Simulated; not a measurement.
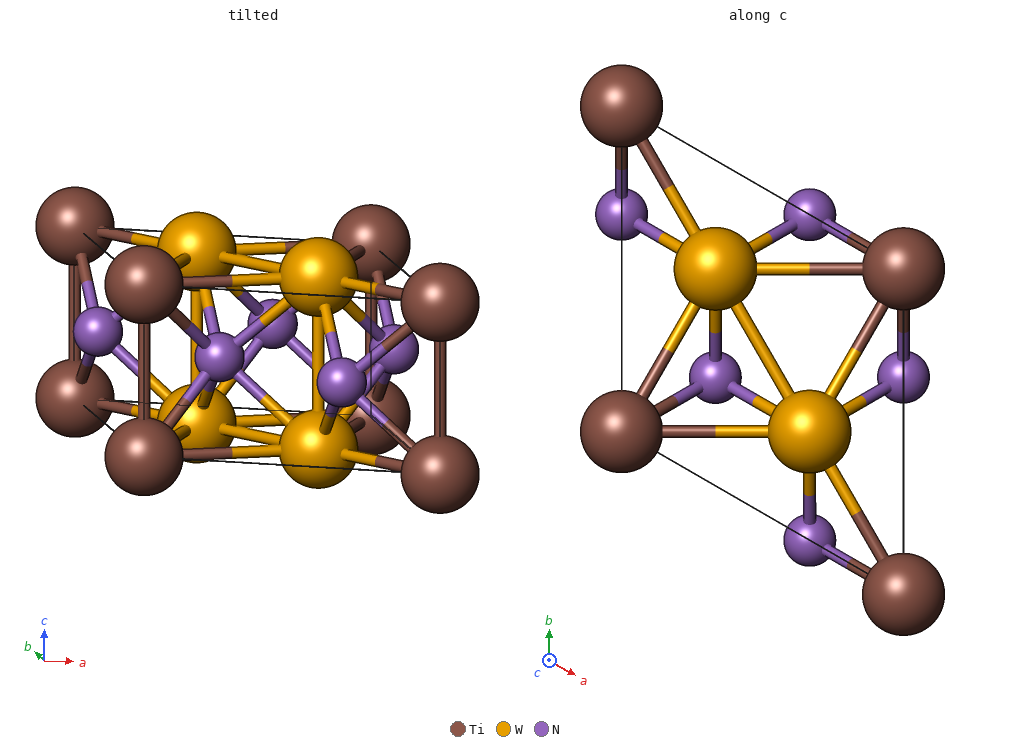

Ball-and-stick representation of a periodic structure, projected slightly off an axis and along the c axis. The lines enclose the conventional unit cell; boundary atoms appear with their images.

TiW$_{2}$N$_{3}$, space group P-62m (No. 189), a = 4.974 Å, b = 4.974 Å, c = 2.814 Å, α = 90.00°, β = 90.00°, γ = 120.00°. Its origin is a structure type filled with these elements by a generator (whether the compound takes this form wasn't checked). Earlier steps of the study, as a rule a relaxation of our own, may have changed the cell and positions, so they can lie some per cent off the listed ones. It was the input of a calculation with the program.

This one geometry was computed with an electronic-structure code (DFT, plane waves, PAW) at three levels of theory: PBE, PBE with spin-orbit coupling and LDA.

**Which level gives the highest pressure at this volume, and what does that say about its equilibrium volume?**

Highest: PBE (0.0 GPa) and PBE with spin-orbit coupling (0.0 GPa), which points to the largest equilibrium volume. Lowest, with the smallest volume: LDA (-16.7 GPa). Levels within 0.5 GPa of each other can't be told apart.

**How does the band gap change with the level of theory?**

All levels give a metal.

**Collect the results in a table.**

| level | cutoff (eV) | k-mesh of the run's cell | gap (eV) | pressure (GPa) |
| --- | --- | --- | --- | --- |
| PBE | 420 | 12×12×14 | metal | 0.0 |
| PBE with spin-orbit coupling | 420 | 12×12×14 | metal | 0.0 |
| LDA | 420 | 12×12×14 | metal | -16.7 |

Gaps are taken on the k-mesh, the band path or extra points of each run.

Wall times with 6 atoms in the input: PBE single point, 24 s; LDA single point, 28 s; PBE single point with spin-orbit coupling, 44 s. They ran on 4 threads of Intel Xeon 6975P-C (Granite Rapids). Launch command: `dft run input.yaml --threads 4 --pin off --max-ram 8192MiB --backend cpu --events-out ev --progress --plain --runs-dir out`. Each time covers all that its run computed. The hosts were shared, so the times are rough. The program was a development build.
